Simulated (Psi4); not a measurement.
Run report: NH₃, geometry relaxation (part 3 of 4)

Continued. System: NH₃, SMILES N. Method: BP86/def2-SVP, RKS (Psi4 1.11). The geometry comes from this level: PBE0-D4/def2-TZVP.

Geometry of the input (Å):
```
N  -0.0699  0.2495  0.1109
H  0.4905  -0.3018  0.7492
H  -0.8875  -0.3019  -0.1189
H  0.4669  0.3543  -0.7412
```

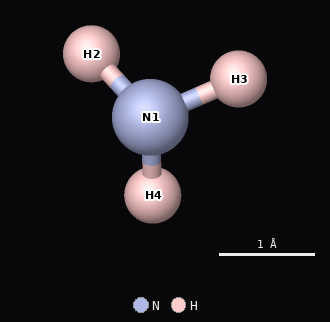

*The starting structure (ball-and-stick view, seen at a tilt; atoms are numbered from 1 in the order of the input).*

### What the program printed, continued
```
	----------------------------------------------------------------------------------------------
	   Step    Total Energy     Delta E     Max Force     RMS Force      Max Disp      RMS Disp
	----------------------------------------------------------------------------------------------
	  Convergence Criteria     1.00e-06 *    3.00e-04 *             o    1.20e-03 *             o
	----------------------------------------------------------------------------------------------
	     3     -56.50871713   -1.39e-04      1.25e-03      8.99e-04 o    6.24e-02      4.01e-02 o  ~
	----------------------------------------------------------------------------------------------

Next Geometry in Ang
	Fragment 1 (Ang)

	    N  -0.0223919105   0.0799078874   0.0355351010
	    H   0.5503778732  -0.5153678582   0.6543990055
	    H  -0.8278240818  -0.5154872639  -0.2138565904
	    H   0.5268313894   0.1408645183  -0.8362781833

    Structure for next step:
    Molecular point group: c1
    Full point group: C1

    Geometry (in Bohr), charge = 0, multiplicity = 1:

    N           -0.035409081549     0.126364762711     0.056189615529
    H            1.046968942585    -0.998543365536     1.225672903958
    H           -1.557455297950    -0.998769009517    -0.415092379097
    H            1.002472536998     0.241556100695    -1.591298724317

gradient() will perform analytic gradient computation.

  ==> Geometry <==

    Molecular point group: c1
    Full point group: C1

    Geometry (in Bohr), charge = 0, multiplicity = 1:

       Center              X                  Y                   Z               Mass
    ------------   -----------------  -----------------  -----------------  -----------------
         N           -0.035409081549     0.126364762711     0.056189615529    14.003074004430
         H            1.046968942585    -0.998543365536     1.225672903958     1.007825032230
         H           -1.557455297950    -0.998769009517    -0.415092379097     1.007825032230
         H            1.002472536998     0.241556100695    -1.591298724317     1.007825032230

  Running in c1 symmetry.

  Rotational constants: A =      9.43322  B =      9.43317  C =      6.30411 [cm^-1]
  Rotational constants: A = 282800.81133  B = 282799.30252  C = 188992.51697 [MHz]
  Nuclear repulsion =   11.740771728511268

  Charge       = 0
  Multiplicity = 1
  Electrons    = 10
  Nalpha       = 5
  Nbeta        = 5

   => Molecular Quadrature <=

    Radial Scheme          =       TREUTLER
    Pruning Scheme         =           NONE
    Nuclear Scheme         =       TREUTLER

    Blocking Scheme        =         OCTREE
    BS radius alpha        =              1
    Pruning alpha          =              1
    Radial Points          =             75
    Spherical Points       =            302
    Total Points           =          87919
    Total Blocks           =            705
    Max Points             =            256
    Max Functions          =             29
    Weights Tolerance      =       1.00E-15

   => Auxiliary Basis Set <=

  Basis Set: (DEF2-SVP AUX)
    Blend: DEF2-UNIVERSAL-JKFIT
    Number of shells: 43
    Number of basis functions: 131
    Number of Cartesian functions: 153
    Spherical Harmonics?: true
    Max angular momentum: 4

  Cached 100.0% of DFT collocation blocks in 0.073 [GiB].

  Minimum eigenvalue in the overlap matrix is 2.8613385444E-02.
  Reciprocal condition number of the overlap matrix is 6.3189093614E-03.
    Using symmetric orthogonalization.

  ==> Iterations <==

                           Total Energy        Delta E     RMS |[F,P]|

   @DF-RKS iter   0:   -56.50574132064961   -5.65057e+01   7.51472e-04
   @DF-RKS iter   1:   -56.50885066549321   -3.10934e-03   2.20661e-04 ADIIS/DIIS
   @DF-RKS iter   2:   -56.50886470845342   -1.40430e-05   1.08713e-04 ADIIS/DIIS
   @DF-RKS iter   3:   -56.50886840561591   -3.69716e-06   3.80553e-05 DIIS
   @DF-RKS iter   4:   -56.50886893345111   -5.27835e-07   6.52277e-06 DIIS
   @DF-RKS iter   5:   -56.50886894647870   -1.30276e-08   4.44756e-08 DIIS
   @DF-RKS iter   6:   -56.50886894647989   -1.18661e-12   5.85239e-09 DIIS
  Energy and wave function converged.

  ==> Post-Iterations <==

   Electrons on quadrature grid:
      Ntotal   =    9.9999996757 ; deviation = -3.243e-07

    Final Occupation by Irrep:
              A
    DOCC [     5 ]
    NA   [     5 ]
    NB   [     5 ]

  @DF-RKS Final Energy:   -56.50886894647989

   => Energetics <=

    Nuclear Repulsion Energy =             11.7407717285112678
    One-Electron Energy =                 -99.2611205362175326
    Two-Electron Energy =                  39.0231494541909356
    DFT Exchange-Correlation Energy =      -8.0116695929645516
    Empirical Dispersion Energy =           0.0000000000000000
    VV10 Nonlocal Energy =                  0.0000000000000000
    Total Energy =                        -56.5088689464798861

Computation Completed

Properties will be evaluated at   0.000000,   0.000000,   0.000000 [a0]

Properties computed using the SCF density matrix

 Multipole Moments:

 ------------------------------------------------------------------------------------
     Multipole            Electronic (a.u.)      Nuclear  (a.u.)        Total (a.u.)
 ------------------------------------------------------------------------------------

 L = 1.  Multiply by 2.5417464519 to convert [e a0] to [Debye]
 Dipole X            :         -0.0704049            0.2441226            0.1737177
 Dipole Y            :          0.2512493           -0.8712029           -0.6199537
 Dipole Z            :          0.1117246           -0.3873909           -0.2756663
 Magnitude           :                                                    0.7003658

 ------------------------------------------------------------------------------------

	total time  =          1 seconds =       0.02 minutes

         ------------------------------------------------------------
                                   SCF GRAD
         ------------------------------------------------------------

  ==> Geometry <==

    Molecular point group: c1
    Full point group: C1

    Geometry (in Bohr), charge = 0, multiplicity = 1:

       Center              X                  Y                   Z               Mass
    ------------   -----------------  -----------------  -----------------  -----------------
         N           -0.035409081549     0.126364762711     0.056189615529    14.003074004430
         H            1.046968942585    -0.998543365536     1.225672903958     1.007825032230
         H           -1.557455297950    -0.998769009517    -0.415092379097     1.007825032230
         H            1.002472536998     0.241556100695    -1.591298724317     1.007825032230

  Nuclear repulsion =   11.740771728511268

   => Molecular Quadrature <=

    Radial Scheme          =       TREUTLER
    Pruning Scheme         =           NONE
    Nuclear Scheme         =       TREUTLER

    Blocking Scheme        =         OCTREE
    BS radius alpha        =              1
    Pruning alpha          =              1
    Radial Points          =             75
    Spherical Points       =            302
    Total Points           =          87919
    Total Blocks           =            705
    Max Points             =            256
    Max Functions          =             29
    Weights Tolerance      =       1.00E-15

  -Total Gradient:
     Atom            X                  Y                   Z
    ------   -----------------  -----------------  -----------------
       1        0.000004379002    -0.000026956144    -0.000009552460
       2        0.000124407313    -0.000048019836     0.000215682891
       3       -0.000246003276    -0.000051388349    -0.000018002246
       4        0.000117823704     0.000126490854    -0.000187959166

	total time  =          1 seconds =       0.02 minutes

    			-----------------------------------------

    			 OPTKING 3.0: for geometry optimizations

    			        with contributions from

    			-----------------------------------------

	                            ===> Fragment 1 <==

	 Z (Atomic Numbers)          Masses                          Geom
	       7.000000            14.003074         -0.03540908  0.12636476  0.05618962
	       1.000000             1.007825          1.04696894 -0.99854337  1.22567290
	       1.000000             1.007825         -1.55745530 -0.99876901 -0.41509238
	       1.000000             1.007825          1.00247254  0.24155610 -1.59129872

	 - Coordinate -           - BOHR/RAD -       - ANG/DEG -
	 R(1,2)           =         1.950552           1.032187
	 R(1,3)           =         1.950553           1.032188
	 R(1,4)           =         1.950560           1.032192
	 B(2,1,3)         =         1.818526         104.193846
	 B(2,1,4)         =         1.818524         104.193728
	 B(3,1,4)         =         1.818515         104.193226
	 O(2,1,3,4)       =         1.160221          66.475792
	 O(3,1,2,4)       =        -1.160227         -66.476084
	 O(4,1,2,3)       =         1.160228          66.476153

	        --- Internal Coordinate Step in ANG or DEG, aJ/ANG or AJ/DEG ---
	-------------------------------------------------------------------------------
	           Coordinate      Previous         Force          Change          New
	           ----------      --------        ------          ------        ------
	               R(1,2)       1.03219       -0.00187       -0.00014       1.03205
	               R(1,3)       1.03219       -0.00186       -0.00014       1.03205
	               R(1,4)       1.03219       -0.00189       -0.00014       1.03205
	             B(2,1,3)     104.19385       -0.00000       -0.10364     104.09021
	             B(2,1,4)     104.19373       -0.00000       -0.10328     104.09045
	             B(3,1,4)     104.19323       -0.00000       -0.10337     104.08986
	           O(2,1,3,4)      66.47579        0.00001        0.20659      66.68239
	           O(3,1,2,4)     -66.47608       -0.00001       -0.20665     -66.68273
	           O(4,1,2,3)      66.47615        0.00001        0.20644      66.68259
	-------------------------------------------------------------------------------

	                                 ==> Convergence Check <==

	Measures of convergence in internal coordinates in au.

	Criteria marked as inactive (o), active & met (*), and active & unmet ( ).

	----------------------------------------------------------------------------------------------
	   Step    Total Energy     Delta E     Max Force     RMS Force      Max Disp      RMS Disp
	----------------------------------------------------------------------------------------------
	  Convergence Criteria     1.00e-06 *    3.00e-04 *             o    1.20e-03 *             o
	----------------------------------------------------------------------------------------------
	     4     -56.50886895   -1.52e-04      2.29e-04 *    1.40e-04 o    3.61e-03      2.33e-03 o  ~
	----------------------------------------------------------------------------------------------

Next Geometry in Ang
	Fragment 1 (Ang)

	    N  -0.0189969711   0.0678003781   0.0301467127
	    H   0.5537265543  -0.5285336066   0.6478014353
	    H  -0.8233194774  -0.5286531447  -0.2197261133
	    H   0.5302000906   0.1271495180  -0.8416260498

    Structure for next step:
    Molecular point group: c1
    Full point group: C1

    Geometry (in Bohr), charge = 0, multiplicity = 1:

    N           -0.035525094551     0.126781323985     0.056374154156
    H            1.046765514016    -1.000126586311     1.223572420018
    H           -1.555474348032    -1.000352480640    -0.415817053110
    H            1.002306940932     0.238934944351    -1.591037610685

gradient() will perform analytic gradient computation.

  ==> Geometry <==

    Molecular point group: c1
    Full point group: C1

    Geometry (in Bohr), charge = 0, multiplicity = 1:

       Center              X                  Y                   Z               Mass
    ------------   -----------------  -----------------  -----------------  -----------------
         N           -0.035525094551     0.126781323985     0.056374154156    14.003074004430
         H            1.046765514016    -1.000126586311     1.223572420018     1.007825032230
         H           -1.555474348032    -1.000352480640    -0.415817053110     1.007825032230
         H            1.002306940932     0.238934944351    -1.591037610685     1.007825032230

  Running in c1 symmetry.

  Rotational constants: A =      9.42938  B =      9.42933  C =      6.31469 [cm^-1]
  Rotational constants: A = 282685.60192  B = 282684.11103  C = 189309.78557 [MHz]
  Nuclear repulsion =   11.743046014006747

  Charge       = 0
  Multiplicity = 1
  Electrons    = 10
  Nalpha       = 5
  Nbeta        = 5

   => Molecular Quadrature <=

    Radial Scheme          =       TREUTLER
    Pruning Scheme         =           NONE
    Nuclear Scheme         =       TREUTLER

    Blocking Scheme        =         OCTREE
    BS radius alpha        =              1
    Pruning alpha          =              1
    Radial Points          =             75
    Spherical Points       =            302
    Total Points           =          87979
    Total Blocks           =            706
    Max Points             =            256
    Max Functions          =             29
    Weights Tolerance      =       1.00E-15

   => Auxiliary Basis Set <=

  Basis Set: (DEF2-SVP AUX)
    Blend: DEF2-UNIVERSAL-JKFIT
    Number of shells: 43
    Number of basis functions: 131
    Number of Cartesian functions: 153
    Spherical Harmonics?: true
    Max angular momentum: 4

  Cached 100.0% of DFT collocation blocks in 0.073 [GiB].

  Minimum eigenvalue in the overlap matrix is 2.8549743224E-02.
  Reciprocal condition number of the overlap matrix is 6.3021224357E-03.
    Using symmetric orthogonalization.

  ==> Iterations <==

                           Total Energy        Delta E     RMS |[F,P]|

   @DF-RKS iter   0:   -56.50890125693184   -5.65089e+01   4.12877e-05
   @DF-RKS iter   1:   -56.50887061423681    3.06427e-05   1.71701e-05 DIIS
   @DF-RKS iter   2:   -56.50887061646425   -2.22744e-09   1.72602e-05 DIIS
   @DF-RKS iter   3:   -56.50887071141092   -9.49467e-08   6.11376e-06 DIIS
   @DF-RKS iter   4:   -56.50887072500104   -1.35901e-08   1.59791e-07 DIIS
   @DF-RKS iter   5:   -56.50887072500985   -8.81073e-12   1.01700e-08 DIIS
   @DF-RKS iter   6:   -56.50887072500986   -1.42109e-14   3.27803e-10 DIIS
  Energy and wave function converged.

  ==> Post-Iterations <==

   Electrons on quadrature grid:
      Ntotal   =   10.0000055386 ; deviation = 5.539e-06

    Orbital Energies [Eh]
    ---------------------

    Doubly Occupied:

       1A    -13.988002     2A     -0.756460     3A     -0.397045
       4A     -0.397043     5A     -0.208162

    Virtual:

       6A      0.036474     7A      0.117415     8A      0.117416
       9A      0.472747    10A      0.472750    11A      0.597302
      12A      0.692402    13A      0.787881    14A      0.787882
      15A      0.888301    16A      1.133419    17A      1.133422
      18A      1.542064    19A      1.590083    20A      1.733554
      21A      1.733559    22A      1.987355    23A      1.987359
      24A      2.383597    25A      2.696641    26A      2.696643
      27A      2.749054    28A      3.233872    29A      3.233875

    Final Occupation by Irrep:
              A
    DOCC [     5 ]
    NA   [     5 ]
    NB   [     5 ]

  @DF-RKS Final Energy:   -56.50887072500986

   => Energetics <=

    Nuclear Repulsion Energy =             11.7430460140067474
    One-Electron Energy =                 -99.2645395014330916
    Two-Electron Energy =                  39.0244907367544087
    DFT Exchange-Correlation Energy =      -8.0118679743379335
    Empirical Dispersion Energy =           0.0000000000000000
    VV10 Nonlocal Energy =                  0.0000000000000000
    Total Energy =                        -56.5088707250098636

Computation Completed

Properties will be evaluated at   0.000000,   0.000000,   0.000000 [a0]

Properties computed using the SCF density matrix

 Multipole Moments:

 ------------------------------------------------------------------------------------
     Multipole            Electronic (a.u.)      Nuclear  (a.u.)        Total (a.u.)
 ------------------------------------------------------------------------------------

 L = 1.  Multiply by 2.5417464519 to convert [e a0] to [Debye]
 Dipole X            :         -0.0708169            0.2449224            0.1741055
 Dipole Y            :          0.2527342           -0.8740749           -0.6213406
 Dipole Z            :          0.1123837           -0.3886632           -0.2762795
 Magnitude           :                                                    0.7019311

 ------------------------------------------------------------------------------------

	total time  =          1 seconds =       0.02 minutes

         ------------------------------------------------------------
                                   SCF GRAD
         ------------------------------------------------------------

  ==> Geometry <==

    Molecular point group: c1
    Full point group: C1

    Geometry (in Bohr), charge = 0, multiplicity = 1:
```

Time and hardware: the Psi4 run behind this (4 atoms in its input) took 12 s of wall time on one thread of Intel Xeon Platinum 8259CL (Skylake/Cascade Lake). The command was `psi4 -i h3n.in -o h3n.out -n 1`. The host was shared with other jobs.
